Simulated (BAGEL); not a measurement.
# RI-MP2/cc-pVDZ (density fitting with qzvpp-jkfit) run of C3H4OSi (SMILES O=CC#C[SiH3])

What is the energy change on altering one bond length of C3H4OSi at RI-MP2/cc-pVDZ (density fitting with qzvpp-jkfit)? 

The calculation is run with BAGEL 1.2.2.

## 1. Starting point

The species is C3H4OSi (9 atoms), meant as a singlet with charge 0. As SMILES, `O=CC#C[SiH3]`. Geometry: relaxed at GFN2-xTB.

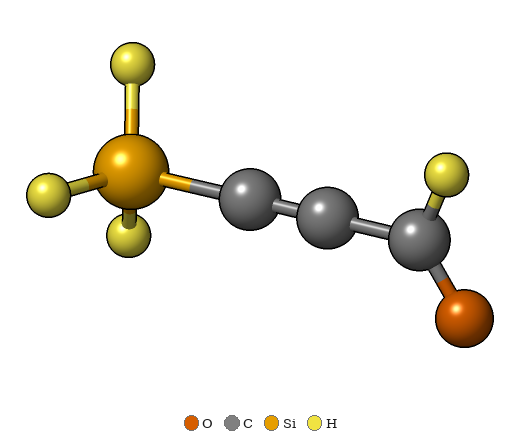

The structure, seen from a chosen angle (oxygen orange, carbon grey, silicon amber, hydrogen yellow).

## 2. The energy at RI-MP2/cc-pVDZ (density fitting with qzvpp-jkfit)

The input, input.json:

```json
{ "bagel": [

{
  "title": "molecule",
  "basis": "cc-pvdz.json",
  "df_basis": "qzvpp-jkfit",
  "angstrom": true,
  "geometry": [
    { "atom": "O", "xyz": [    3.294500,    0.383470,    0.040330 ] },
    { "atom": "C", "xyz": [    2.280410,    0.847760,   -0.409510 ] },
    { "atom": "C", "xyz": [    0.960580,    0.359370,   -0.169700 ] },
    { "atom": "C", "xyz": [   -0.157070,   -0.060270,    0.028790 ] },
    { "atom": "Si", "xyz": [   -1.867720,   -0.706860,    0.342360 ] },
    { "atom": "H", "xyz": [    2.288030,    1.733740,   -1.078320 ] },
    { "atom": "H", "xyz": [   -1.752600,   -2.136820,    0.624020 ] },
    { "atom": "H", "xyz": [   -2.653960,   -0.456330,   -0.866360 ] },
    { "atom": "H", "xyz": [   -2.392170,    0.035930,    1.488380 ] }
  ]
},
{
  "title": "hf"
},
{
  "title": "mp2",
  "ncore": 9
}

]}
```

The basis set cc-pVDZ is read from a file made from the Basis Set Exchange's data (not shown).

Launch:

```
$ BAGEL_NUM_THREADS=1 BAGEL input.json > input.out
```

Output:

```text
* using 1 threads per process

  ===============================================================
  ===============================================================

  *** Geometry ***

  { "atom" : "O", "xyz" : [      6.225703,      0.724653,      0.076213 ] },
  { "atom" : "C", "xyz" : [      4.309350,      1.602034,     -0.773862 ] },
  { "atom" : "C", "xyz" : [      1.815233,      0.679111,     -0.320687 ] },
  { "atom" : "C", "xyz" : [     -0.296819,     -0.113894,      0.054405 ] },
  { "atom" : "Si", "xyz" : [     -3.529479,     -1.335772,      0.646967 ] },
  { "atom" : "H", "xyz" : [      4.323750,      3.276294,     -2.037729 ] },
  { "atom" : "H", "xyz" : [     -3.311934,     -4.038005,      1.179227 ] },
  { "atom" : "H", "xyz" : [     -5.015258,     -0.862339,     -1.637183 ] },
  { "atom" : "H", "xyz" : [     -4.520546,      0.067898,      2.812631 ] },

  Number of auxiliary basis functions:      502

  Since a DF basis is specified, we compute 2- and 3-index integrals:
    o Being stored without compression. Storage requirement is 0.035 GB

  Number of basis functions:       94
  Number of electrons      :       44

    * METHOD: MOLECULE                             0.24

  *** RHF ***

  === Nuclear Repulsion ===
   170.2843611361

      * DIIS with orbital gradients will be used.

  === RHF iteration (cc-pvdz.json) ===
      0       -479.46024989          0.01398371           0.07
      1       -479.57031078          0.01167135           0.08
      2       -479.66044660          0.00188943           0.08
      3       -479.66404116          0.00068718           0.08
      4       -479.66444413          0.00022577           0.08
      5       -479.66451362          0.00011675           0.08
      6       -479.66453866          0.00005761           0.08
      7       -479.66454750          0.00001738           0.08
      8       -479.66454812          0.00001015           0.08
      9       -479.66454827          0.00000688           0.08
     10       -479.66454838          0.00000325           0.08
     11       -479.66454840          0.00000152           0.08
     12       -479.66454840          0.00000072           0.08
     13       -479.66454840          0.00000025           0.08
     14       -479.66454840          0.00000008           0.08
     15       -479.66454840          0.00000005           0.08
     16       -479.66454840          0.00000002           0.08
     17       -479.66454840          0.00000001           0.08
     18       -479.66454840          0.00000001           0.08
    * SCF iteration converged.

    * Permanent dipole moment:
           (    1.242801,    -0.234789,     0.302472) a.u.

    * METHOD: HF                                   1.70

  *** RHF ***

  === Nuclear Repulsion ===
   170.2843611361

      * DIIS with orbital gradients will be used.

  === RHF iteration (cc-pvdz.json) ===
      0       -479.66454840          0.00000001           0.08
    * SCF iteration converged.

    * Permanent dipole moment:
           (    1.242801,    -0.234789,     0.302472) a.u.

  === DF-MP2 calculation ===

    * freezing 9 orbitals
    * 3-index integral transformation done
    * assembly done

      MP2 correlation energy:   -0.6530041321      0.06

      MP2 total energy:       -480.3175525349

    * METHOD: MP2                                  0.23

  ===============================================================
```

Run time: 2.4 s. Hardware: 1 thread of Arm Neoverse V2, shared host; peak memory 0.14 GiB.

## 3. The distorted shape, same level

The input, calc.json:

```json
{ "bagel" : [

{
  "title" : "molecule",
  "basis" : "cc-pvdz.json",
  "df_basis" : "qzvpp-jkfit",
  "angstrom" : true,
  "geometry" : [
    { "atom" : "O", "xyz" : [    3.373181,    0.272033,   -0.131602 ] },
    { "atom" : "C", "xyz" : [    2.359091,    0.736323,   -0.581442 ] },
    { "atom" : "C", "xyz" : [    1.039261,    0.247933,   -0.341632 ] },
    { "atom" : "C", "xyz" : [   -0.078389,   -0.171707,   -0.143142 ] },
    { "atom" : "Si", "xyz" : [   -1.789039,   -0.818297,    0.170428 ] },
    { "atom" : "H", "xyz" : [    2.366711,    1.622303,   -1.250252 ] },
    { "atom" : "H", "xyz" : [   -1.673919,   -2.248257,    0.452088 ] },
    { "atom" : "H", "xyz" : [   -2.575279,   -0.567767,   -1.038292 ] },
    { "atom" : "H", "xyz" : [   -2.392170,    0.035930,    1.488380 ] }
  ]
},
{
  "title" : "hf"
},
{
  "title" : "mp2",
  "ncore" : 9
}

]}
```

The basis set cc-pVDZ is read from a file made from the Basis Set Exchange's data (not shown).

Launch:

```
$ BAGEL_NUM_THREADS=1 BAGEL calc.json > calc.out
```

Output:

```text
* using 1 threads per process

  ===============================================================
  ===============================================================

  *** Geometry ***

  { "atom" : "O", "xyz" : [      6.374388,      0.514068,     -0.248692 ] },
  { "atom" : "C", "xyz" : [      4.458036,      1.391449,     -1.098766 ] },
  { "atom" : "C", "xyz" : [      1.963919,      0.468525,     -0.645591 ] },
  { "atom" : "C", "xyz" : [     -0.148134,     -0.324479,     -0.270499 ] },
  { "atom" : "Si", "xyz" : [     -3.380794,     -1.546357,      0.322062 ] },
  { "atom" : "H", "xyz" : [      4.472436,      3.065708,     -2.362634 ] },
  { "atom" : "H", "xyz" : [     -3.163248,     -4.248590,      0.854323 ] },
  { "atom" : "H", "xyz" : [     -4.866572,     -1.072924,     -1.962088 ] },
  { "atom" : "H", "xyz" : [     -4.520546,      0.067898,      2.812631 ] },

  Number of auxiliary basis functions:      502

  Since a DF basis is specified, we compute 2- and 3-index integrals:
    o Being stored without compression. Storage requirement is 0.035 GB

  Number of basis functions:       94
  Number of electrons      :       44

    * METHOD: MOLECULE                             0.25

  *** RHF ***

  === Nuclear Repulsion ===
   169.4620184823

      * DIIS with orbital gradients will be used.

  === RHF iteration (cc-pvdz.json) ===
      0       -479.44809030          0.01396810           0.08
      1       -479.55940423          0.01163322           0.08
      2       -479.64925415          0.00189101           0.08
      3       -479.65288969          0.00069582           0.08
      4       -479.65330649          0.00022908           0.08
      5       -479.65337807          0.00011966           0.08
      6       -479.65340436          0.00005948           0.08
      7       -479.65341388          0.00001829           0.08
      8       -479.65341457          0.00001074           0.08
      9       -479.65341475          0.00000727           0.08
     10       -479.65341487          0.00000339           0.08
     11       -479.65341489          0.00000157           0.08
     12       -479.65341489          0.00000076           0.08
     13       -479.65341490          0.00000026           0.08
     14       -479.65341490          0.00000009           0.08
     15       -479.65341490          0.00000006           0.08
     16       -479.65341490          0.00000002           0.08
     17       -479.65341490          0.00000001           0.08
     18       -479.65341490          0.00000001           0.08
    * SCF iteration converged.

    * Permanent dipole moment:
           (    1.168477,    -0.182845,     0.403378) a.u.

    * METHOD: HF                                   1.75

  *** RHF ***

  === Nuclear Repulsion ===
   169.4620184823

      * DIIS with orbital gradients will be used.

  === RHF iteration (cc-pvdz.json) ===
      0       -479.65341490          0.00000001           0.08
    * SCF iteration converged.

    * Permanent dipole moment:
           (    1.168478,    -0.182845,     0.403378) a.u.

  === DF-MP2 calculation ===

    * freezing 9 orbitals
    * 3-index integral transformation done
    * assembly done

      MP2 correlation energy:   -0.6538533279      0.06

      MP2 total energy:       -480.3072682233

    * METHOD: MP2                                  0.23

  ===============================================================
```

Run time: 2.4 s. Hardware: 1 thread of Arm Neoverse V2, shared host; peak memory 0.14 GiB.

## 4. Summary of results

Level: RI-MP2/cc-pVDZ (density fitting with qzvpp-jkfit), 9 core orbitals frozen.

| quantity | value |
| --- | --- |
| first shape: total energy | -480.31755 Eh |
| first shape: correlation energy (9 core orbitals frozen) | -653.0 mEh |
| distorted shape: total energy | -480.30727 Eh |
| distorted shape: correlation energy (9 core orbitals frozen) | -653.9 mEh |
| energy change with the Si5–H9 bond stretched from 1.463 to 1.682 Å | 0.280 eV |

With the Si5–H9 bond stretched from 1.463 to 1.682 Å the energy rises by 0.28 eV (6.5 kcal/mol). The first shape isn't relaxed at this level, so the change isn't measured from a minimum.
